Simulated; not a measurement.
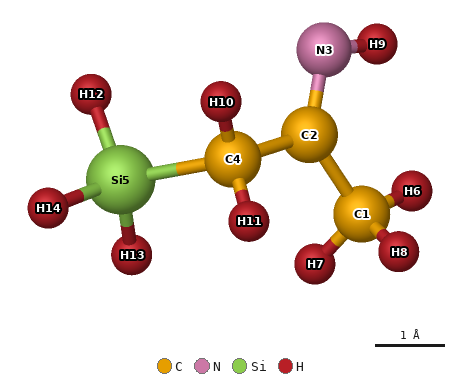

C3H9NSi, before the relaxation. The picture is a ball-and-stick view, seen from a free direction.

The start comes from PBE-D4/def2-SVP.

The calculation used RKS PBE0-D4/def2-TZVP.

Input file:
```yaml
crystal:
  periodic: [false, false, false]
  atoms:
    - {symbol: C, position_ang: [-1.660243, 0.497639, -0.342042]}
    - {symbol: C, position_ang: [-0.505870, -0.437142, -0.641507]}
    - {symbol: N, position_ang: [-0.192368, -0.892308, -1.802956]}
    - {symbol: C, position_ang: [0.346350, -0.833840, 0.542654]}
    - {symbol: Si, position_ang: [1.756078, 0.411566, 0.861964]}
    - {symbol: H, position_ang: [-2.172233, 0.821752, -1.269111]}
    - {symbol: H, position_ang: [-1.313102, 1.398761, 0.206997]}
    - {symbol: H, position_ang: [-2.403169, -0.003284, 0.315404]}
    - {symbol: H, position_ang: [-0.846627, -0.512820, -2.510838]}
    - {symbol: H, position_ang: [0.824972, -1.811764, 0.332704]}
    - {symbol: H, position_ang: [-0.254496, -0.920905, 1.472346]}
    - {symbol: H, position_ang: [2.680853, 0.460853, -0.320555]}
    - {symbol: H, position_ang: [1.195497, 1.790638, 1.097912]}
    - {symbol: H, position_ang: [2.531458, 0.001452, 2.085828]}
basis:
  gaussian: {orbitals: def2-TZVP}
hamiltonian: {xc: pbe0, dispersion: d4}
relax: {f_tol: 0.005, max_steps: 150}
```

Run as
```bash
dft run in.yaml --threads 4 --pin off --events-out ev --progress --plain --max-ram 10444MiB
```

**Predict the outcome.**

Over 9 geometry steps the energy falls by 1.39 kcal/mol. Largest force component: 0.74 eV/Å at the start, 0.002 eV/Å at the end. The atom that moves furthest after the best rigid fit is H13 (0.061 Å). Largest moves by element: H 0.061 Å, N 0.034 Å, Si 0.023 Å, C 0.020 Å. Some distances before and after: C4–Si5 1.908 → 1.887 Å, Si5–H12 1.502 → 1.483 Å, Si5–H13 1.507 → 1.489 Å, C2–N3 1.286 → 1.269 Å. The run took 47 s on 4 threads of Arm Neoverse V1, with other jobs on the host.

The structure at the end:

```xyz
14

C    -1.6473    0.4904   -0.3293
C    -0.4988   -0.4281   -0.6338
N    -0.1949   -0.8627   -1.7865
C     0.3478   -0.8280    0.5347
Si    1.7408    0.4062    0.8464
H    -2.1487    0.8188   -1.2404
H    -1.3056    1.3701    0.2236
H    -2.3757   -0.0201    0.3082
H    -0.8350   -0.4960   -2.4903
H     0.8122   -1.7957    0.3319
H    -0.2477   -0.9071    1.4491
H     2.6764    0.4273   -0.3045
H     1.1842    1.7733    1.0408
H     2.4793    0.0222    2.0790
```

The end point in the same view:

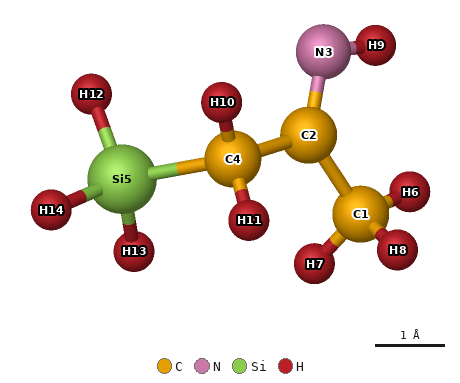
